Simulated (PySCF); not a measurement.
## C$_{5}$H$_{10}$SSi: excited-state calculation

System: C$_{5}$H$_{10}$SSi, SMILES [SiH3]SC12CC(C1)C2.
Method: TDDFT PBE0/def2-SVPD, vertical, gas phase, core orbitals frozen in the response (PySCF 2.14.0).

The geometry comes from this level: GFN2-xTB.

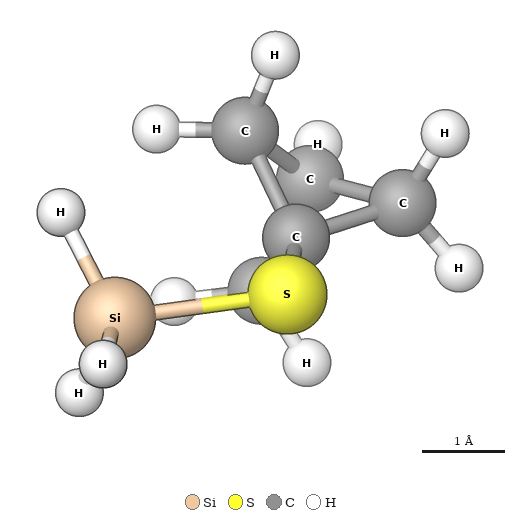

**Figure 1.** The input geometry (ball-and-stick view, seen at a tilt).

Input file:
```
{"job": {"kind": "uv", "xc": "PBE0", "basis": "def2-SVPD", "nstates": 6, "ntriplets": 2}, "charge": 0, "multiplicity": 1}
Si     2.790089    -0.131635     0.279756
S      1.400260     1.353094    -0.387031
C     -0.159220     0.493507    -0.124067
C     -1.547679     1.075524    -0.429666
C     -1.786743    -0.338526     0.123606
C     -0.738318    -0.026995     1.203410
C     -0.634609    -0.818037    -0.773616
H      4.073951     0.515954     0.089488
H      2.511881    -0.434705     1.679228
H      2.630037    -1.323970    -0.545129
H     -1.868915     1.911590     0.185994
H     -1.781719     1.246336    -1.477193
H     -2.742607    -0.827816     0.269065
H     -1.000139     0.720317     1.948336
H     -0.232072    -0.876051     1.658496
H     -0.120256    -1.728063    -0.470988
H     -0.800939    -0.798493    -1.847821
```

The first line tells a small driver script what to run in PySCF; the rest is the geometry in Å.

Command:
```bash
OMP_NUM_THREADS=1 python <driver script> task.json out
```

What the program printed:
```
coarse grid: 14880 points
cycle   1  E = -883.2051518941  dE =  9.719e-01  |g| = 3.161e-01  |ddm| = 7.332e+00
cycle   2  E = -883.2022692355  dE =  2.883e-03  |g| = 3.500e-01  |ddm| = 1.608e+00
cycle   3  E = -883.2354368692  dE = -3.317e-02  |g| = 3.378e-02  |ddm| = 9.064e-01
cycle   4  E = -883.2355547776  dE = -1.179e-04  |g| = 2.679e-02  |ddm| = 2.073e-01
cycle   5  E = -883.2357423958  dE = -1.876e-04  |g| = 4.233e-03  |ddm| = 6.773e-02
cycle   6  E = -883.2357464019  dE = -4.006e-06  |g| = 1.557e-03  |ddm| = 1.344e-02
final grid: 133432 points
cycle   7  E = -883.3368447718  dE = -3.671e-05  |g| = 9.741e-03  |ddm| = 2.015e-01
cycle   8  E = -883.3368206220  dE =  2.415e-05  |g| = 1.367e-02  |ddm| = 5.193e-02
cycle   9  E = -883.3368697975  dE = -4.918e-05  |g| = 9.101e-04  |ddm| = 3.533e-02
cycle  10  E = -883.3368699885  dE = -1.910e-07  |g| = 3.297e-04  |ddm| = 3.388e-03
cycle  11  E = -883.3368700155  dE = -2.705e-08  |g| = 6.372e-05  |ddm| = 8.489e-04
cycle  12  E = -883.3368700164  dE = -8.718e-10  |g| = 2.615e-05  |ddm| = 2.597e-04
```

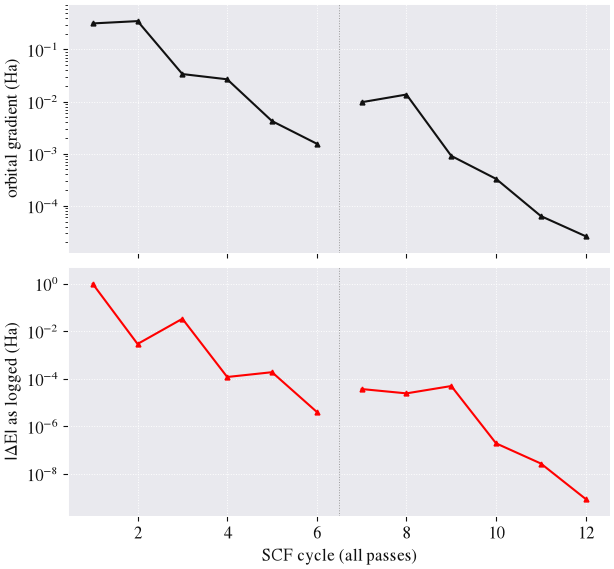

**Figure 2.** Convergence of the self-consistent field: orbital gradient and size of the energy change against the SCF cycle. The dotted line marks the change from a coarse to the final integration grid. The first 6 cycles use a coarse grid, the final grid takes over at cycle 7, and the field converges after 12 cycles in all.

```
converged SCF energy = -883.3368700164

Static polarisability (au): isotropic 102.120, principal 88.724 95.479 122.156

Singlet excitations
state   eV       nm        f      main configurations
  1   5.5502    223.4   0.01126   H->L 0.94
  2   6.0573    204.7   0.00527   H->L+1 0.59, H->L+2 0.31
  3   6.4066    193.5   0.00319   H->L+2 0.43, H->L+1 0.38, H->L+3 0.16
  4   6.7084    184.8   0.00244   H->L+4 0.93
  5   6.7902    182.6   0.02132   H->L+5 0.88, H-1->L 0.08
  6   6.9112    179.4   0.00537   H->L+3 0.73, H->L+2 0.22

Triplet excitations (Tamm-Dancoff, eV): 5.2273 5.6970
```

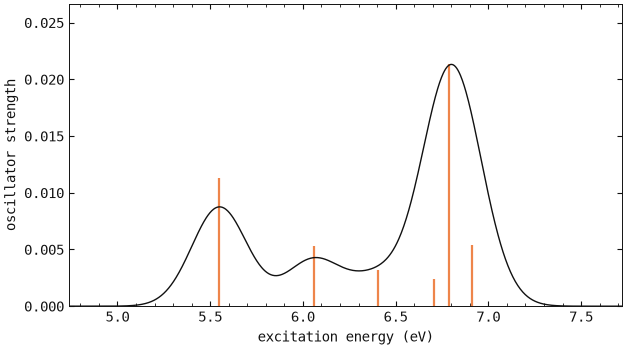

**Figure 3.** Computed excitations as sticks (degenerate states added up, dark ones marked on the axis), with a Gaussian envelope of 0.35 eV full width at half maximum, scaled to the tallest. Of the 6 states the lowest lies at 5.55 eV (f = 0.011); the strongest line is at 6.79 eV, or 183 nm (f = 0.021).

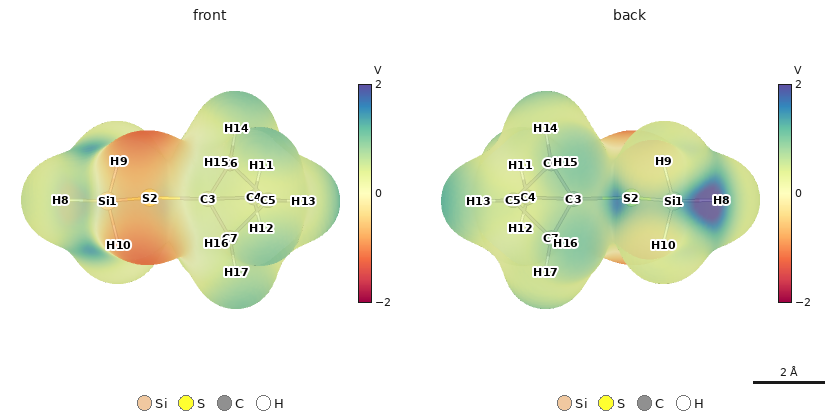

**Figure 4.** The electrostatic potential painted on the density surface at 0.004 e/bohr³, seen at a tilt and from behind; red is negative and blue positive. Its dipole moment is 1.78 D.

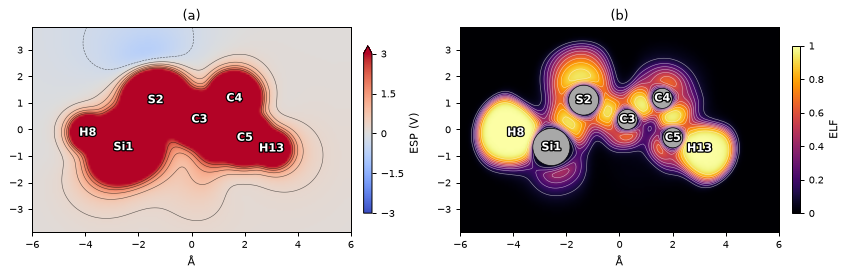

**Figure 5.** (a) electrostatic potential; (b) ELF on the plane of atoms C3, C4 and C5. Grey discs, where drawn, cover atomic cores. The section cuts through Si, S, C and H sites. C–C (1.54 Å): the ELF peaks at about 0.95 between the atoms (a covalent bond). C–S (1.80 Å): the ELF peaks at about 0.90 between the atoms, which marks a shared electron pair. Si–S (2.14 Å): the ELF peaks at about 0.90 between the atoms, which marks a covalent bond. Si–H (1.45 Å): the ELF climbs to about 1 towards the hydrogen.

Results in brief:

- outcome: converged
- total energy: −883.336870 hartree
- HOMO: −6.76 eV
- LUMO: 0.14 eV
- dipole moment: 1.78 D
- mean polarisability: 102.12 a.u.
- lowest singlet excitation: 5.55 eV
- hardware: 1 CPU thread, shared host
- wall time: 92 s
- peak memory: 0.95 GiB

Hardware used: one thread of AMD EPYC. The machine was shared with other jobs.
